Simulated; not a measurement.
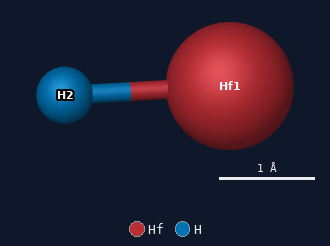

**Figure 1.** The input geometry (ball-and-stick view, seen at a tilt; atoms are numbered from 1 in the order of the input). Sticks mark near contacts. Bond lengths as drawn: H–Hf 1.75 Å.

# Single-point calculation of HfH (charge +1)

- system: HfH, charge +1, SMILES [HfH+]
- method: RKS PBE0-D4/def2-SVP

The geometry comes from this level: PBE0-D4/def2-TZVPP.

**Input**
```yaml
crystal:
  periodic: [false, false, false]
  atoms:
    - { symbol: Hf, position_ang: [0.0, 0.0, 0.2744649] }
    - { symbol: H, position_ang: [0.0, 0.0, 2.0292551] }
total_charge: 1
basis:
  gaussian: { orbitals: def2-SVP }
hamiltonian:
  xc: pbe0
  dispersion: d4
```

Command:
```bash
dft run input.yaml --threads 2 --pin off --max-ram 5120MiB --backend cpu --events-out ev --progress --plain --runs-dir out
```

**The program's output**
```
Engine: dft, aarch64-unknown-linux-gnu
Functional definition: PBE0
  parameter a = 0.25
  parameter kappa = 0.804
  parameter beta = 0.06672455060314922
  exchange = (1 - a)*pbe_x(kappa = kappa, mu = beta*pi^2/3) + a*exact_x
  correlation = pbe_c(beta = beta)
405 factors; their error is unknown
mean field evaluation 1: about -1309.6660 eV, gradient 1.8e1 eV
mean field evaluation 2: about -1309.6823 eV, gradient 1.8e1 eV
mean field evaluation 4: about -1310.8498 eV, gradient 2.8e-1 eV
mean field evaluation 8: about -1310.9091 eV, gradient 1.8e-3 eV
mean field evaluation 16: about -1309.9074 eV, gradient 6.1e0 eV
mean field -1310.90913705 eV, -48.1750222206 hartree, gradient 4.8e-5 eV, S^2 0.000000; 1 other end points of the search recorded, 0 dependent functions left out
reference -1310.90916331 eV, -48.1750231856 hartree; 6, 6 occupied and 31, 31 virtual orbitals, 405 factors
Total energy: -1310.92049487 eV, -48.1754396127 hartree
```

**Key numbers**

| quantity | value |
| --- | --- |
| outcome | converged |
| total energy | −1310.9205 eV |
| mean-field energy | −1310.9092 eV |
| SCF solution under orbital rotations | stable |
| hardware | 2 threads of Arm Neoverse V2, 112 GiB of memory available, shared host |
| peak memory | 0.08 GiB |

The PBE0-D4/def2-SVP single point behind this (2 atoms in its input) took 0.43 s of wall time on 2 threads of Arm Neoverse V2. The machine was shared, so the time is rough. The program was a development build.
